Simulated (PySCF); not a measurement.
# doublet NaSH+ at 6 levels

We compute a comparison of 6 runs (U-r2SCAN/STO-3G, UB3LYP/STO-3G, UPBE/STO-3G, USVWN5/STO-3G, UMP2/STO-3G, UCISD/STO-3G) of doublet NaSH+. The job is set up through a Python script.

Program for the calculation: PySCF 2.14.0.

4 further runs of the same task are left out: 4 set aside as unsound or not needed.

### 1 The molecule

The species is NaSH+ (3 atoms), meant as a doublet with charge +1. SMILES of the parent species: `[Na][SH]`. The coordinates come from a PBE0-D4/def2-TZVP relaxation. That shape belongs to the parent species and isn't relaxed for this state.

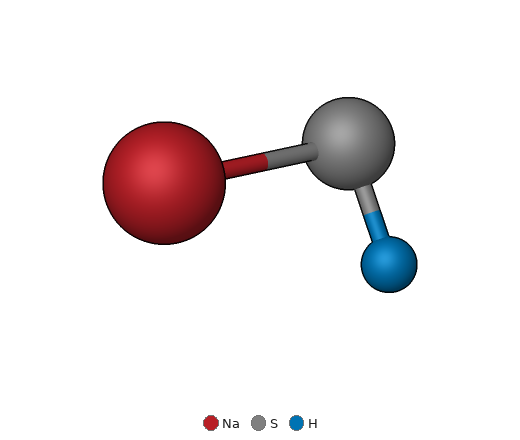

The structure, seen from a chosen angle (sodium red, sulfur grey, hydrogen blue).

### 2 The energy at U-r2SCAN/STO-3G (run 1)

job.py

```python
from pyscf import gto, dft

system = gto.M(
    atom='''
Na       1.522800      -0.206700       0.802700
S       -0.548100       0.679300      -0.223400
H       -0.985700      -0.537400      -0.592500
''',
    charge=1,
    verbose=3,
    max_memory=1860,
    basis='sto-3g',
    spin=1,
)

ks = dft.UKS(system, xc='r2scan')
ks.conv_tol = 1e-10
ks.grids.level = 5
ks.kernel()
if not ks.converged:
    ks = ks.newton().run(ks.mo_coeff, ks.mo_occ)

e_tot = ks.e_tot
print('E(%s) = %.9f' % ('R2SCAN', e_tot))
```

Run with:

```
$ OMP_NUM_THREADS=1 python job.py
```

Output:

```text
converged SCF energy = -554.457643277999  <S^2> = 0.75184329  2S+1 = 2.0018424
E(R2SCAN) = -554.457643278
```

Wall time 3.6 s (1 thread of Arm Neoverse V2, shared host); peak memory 0.2 GiB.

### 3 A single-point energy at UB3LYP/STO-3G (run 2)

job.py

```python
from pyscf import gto, dft

system = gto.Mole()
system.atom = [
    ('Na', (1.522800, -0.206700, 0.802700)),
    ('S', (-0.548100, 0.679300, -0.223400)),
    ('H', (-0.985700, -0.537400, -0.592500)),
]
system.charge = 1
system.verbose = 4
system.max_memory = 1860
system.basis = 'sto-3g'
system.spin = 1
system.build()

mf = dft.UKS(system, xc='b3lyp')
mf.grids.level = 5
mf.conv_tol = 1e-10
mf.kernel()
if not mf.converged:
    mf = mf.newton().run(mf.mo_coeff, mf.mo_occ)

e_tot = mf.e_tot
print('Final energy', e_tot)
```

Run with:

```
$ OMP_NUM_THREADS=1 python job.py
```

Output:

```text
PySCF version 2.14.0

[INPUT] num. atoms = 3
[INPUT] num. electrons = 27
[INPUT] charge = 1
[INPUT] spin (= nelec alpha-beta = 2S) = 1
[INPUT] symmetry False subgroup None
[INPUT] Mole.unit = angstrom
[INPUT] Symbol           X                Y                Z      unit          X                Y                Z       unit  Magmom
[INPUT]  1 Na     1.522800000000  -0.206700000000   0.802700000000 AA    2.877674942488  -0.390606389948   1.516883160188 Bohr   0.0
[INPUT]  2 S     -0.548100000000   0.679300000000  -0.223400000000 AA   -1.035758888874   1.283690956417  -0.422164816228 Bohr   0.0
[INPUT]  3 H     -0.985700000000  -0.537400000000  -0.592500000000 AA   -1.862703040984  -1.015538819341  -1.119662728805 Bohr   0.0

nuclear repulsion = 45.938957917495
number of shells = 11
number of NR pGTOs = 57
number of NR cGTOs = 19
basis = sto-3g
ecp = {}

[... 34 lines left out ...]
WARN: HOMO -0.312622100836474 >= LUMO -0.312622100836475
[... 34 lines left out ...]
converged SCF energy = -554.503482875054  <S^2> = 0.75111536  2S+1 = 2.001115
Final energy -554.5034828750545
```

Wall time 2.5 s (1 thread of Arm Neoverse V2, shared host); peak memory 0.19 GiB.

Runs 3 to 5 aren't shown in full; the table further down has their settings and results.

### 4 The energy at UCISD/STO-3G (run 6)

calc.py

```python
from pyscf import gto, ci

mol = gto.Mole()
mol.atom = '''
Na     2.877675    -0.390606     1.516883
S     -1.035759     1.283691    -0.422165
H     -1.862703    -1.015539    -1.119663
'''
mol.spin = 1
mol.verbose = 4
mol.basis = 'sto-3g'
mol.unit = 'bohr'
mol.charge = 1
mol.max_memory = 1860
mol.build()

calc0 = mol.UHF()
calc0.conv_tol = 1e-10
calc0.kernel()
if not calc0.converged:
    calc0 = calc0.newton().run(calc0.mo_coeff, calc0.mo_occ)

cisd = ci.CISD(calc0, frozen=6)
cisd.kernel()
energy = cisd.e_tot
print(f'total energy: {energy:.8f} hartree')
```

Run with:

```
$ OMP_NUM_THREADS=1 python calc.py
```

Output:

```text
PySCF version 2.14.0

[INPUT] num. atoms = 3
[INPUT] num. electrons = 27
[INPUT] charge = 1
[INPUT] spin (= nelec alpha-beta = 2S) = 1
[INPUT] symmetry False subgroup None
[INPUT] Mole.unit = bohr
[INPUT] Symbol           X                Y                Z      unit          X                Y                Z       unit  Magmom
[INPUT]  1 Na     1.522800030434  -0.206699793649   0.802699915232 AA    2.877675000000  -0.390606000000   1.516883000000 Bohr   0.0
[INPUT]  2 S     -0.548100058805   0.679300023063  -0.223400097248 AA   -1.035759000000   1.283691000000  -0.422165000000 Bohr   0.0
[INPUT]  3 H     -0.985699978312  -0.537400095600  -0.592500143510 AA   -1.862703000000  -1.015539000000  -1.119663000000 Bohr   0.0

nuclear repulsion = 45.938957212427
number of shells = 11
number of NR pGTOs = 57
number of NR cGTOs = 19
basis = sto-3g
ecp = {}

[... 61 lines left out ...]
converged SCF energy = -553.53555969699  <S^2> = 0.75379206  2S+1 = 2.0037885
[... 1 line left out ...]
******** <class 'pyscf.ci.ucisd.UCISD'> ********
CISD nocc = (np.int64(8), np.int64(7)), nmo = (13, 13)
frozen orbitals 6
max_cycle = 50
direct = 0
conv_tol = 1e-09
max_cycle = 50
max_space = 12
lindep = 0
nroots = 1
Init t2, MP2 energy = -0.0554050263003835
UCISD converged
E(UCISD) = -553.5990022426028  E_corr = -0.063442545612847
total energy: -553.59900224 hartree
```

Run time: 0.7 s. Hardware: 1 thread of Arm Neoverse V2, shared host; peak memory 0.12 GiB.

### 5 All runs side by side

| run | level | integration grid | frozen core orbitals | energy (Eh) | HOMO energy (eV) | LUMO energy (eV) | ⟨S²⟩ | wall time |
| --- | --- | --- | --- | --- | --- | --- | --- | --- |
| 1 | U-r2SCAN/STO-3G | 5 | – | -554.457643 | -9.05 | -7.33 | 0.752 | 3.6 s |
| 2 | UB3LYP/STO-3G | 5 | – | -554.503483 | -10.09 | -6.88 | 0.751 | 2.5 s |
| 3 | UPBE/STO-3G | 5 | – | -554.185504 | -8.94 | -7.98 | 0.751 | 2.3 s |
| 4 | USVWN5/STO-3G | 5 | – | -552.211849 | -8.93 | -8.38 | 0.751 | 1.5 s |
| 5 | UMP2/STO-3G | – | 6 | -553.590965 | -13.32 | -0.38 | 0.754 | 0.66 s |
| 6 | UCISD/STO-3G | – | 6 | -553.599002 | -13.32 | -0.38 | 0.754 | 0.7 s |

### 6 Summary of results

```
                                                         quantity          value
                                              run 6: total energy  -553.59900 Eh
run 6: HOMO energy (Hartree–Fock orbitals) (highest over α and β)      -13.32 eV
 run 6: LUMO energy (Hartree–Fock orbitals) (lowest over α and β)       -0.38 eV
               run 6: correlation energy (6 core orbitals frozen)      -63.4 mEh
                         run 6: ⟨S²⟩ of the reference determinant          0.754
```

In words: Totals of different functionals can't be ranked against each other. In runs 1, 2, 3, 4, 5, 6 the basis is minimal, so the values are rough. All runs together took 11 s, the longest 3.6 s.
